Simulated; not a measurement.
# BaHfO₃: density of states around the gap, and what it means for S

BaHfO₃ (space group Pm3̄m, No. 221), with a = 4.121 Å. Bands from the unnamed code (PBE and spin–orbit coupling, 10 × 10 × 10 k-points) were interpolated to a fine mesh. Transport follows from them with one relaxation time τ for all states and with bands that stay as they are when carriers are added. The cell was relaxed with LDA.

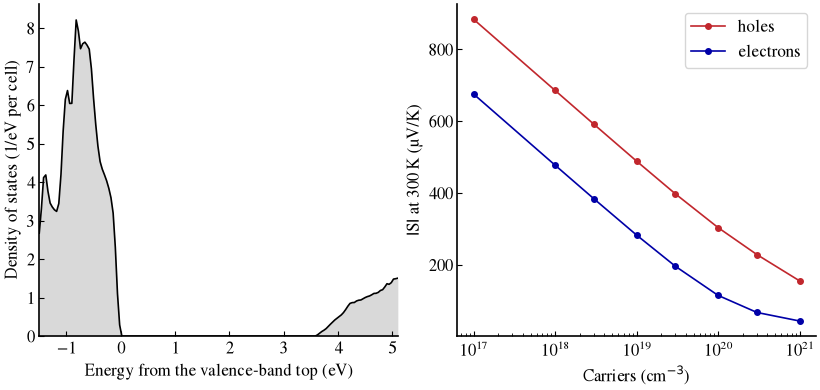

The computed gap is 3.62 eV; gaps from PBE are as a rule too small. Within 0.3 eV of the edges of the gap the cell has 0.82 states below and 0.058 above, both spins counted. Where an edge holds more states, the same number of carriers leaves the Fermi level further out of the band, so |S| is larger for holes: 304 against 115 µV/K for electrons at 10²⁰ cm⁻³.

Wall times in the study that this comes from, which may hold more runs than are used here (unnamed code, PBE, spin-orbit, BaHfO3, 5 atoms, k-mesh 6×6×6, cutoff 420 eV), all on 4 threads of Intel Xeon Platinum 8488C (Sapphire Rapids), shared host:

| run | dense mesh | wall time |
| --- | --- | --- |
| SCF | – | 4.4 s |
| SCF, dense-mesh levels and bands, from a saved state | 10×10×10 | 22 s |
| SCF and states at listed k-points, from a saved state | – | 38 s |
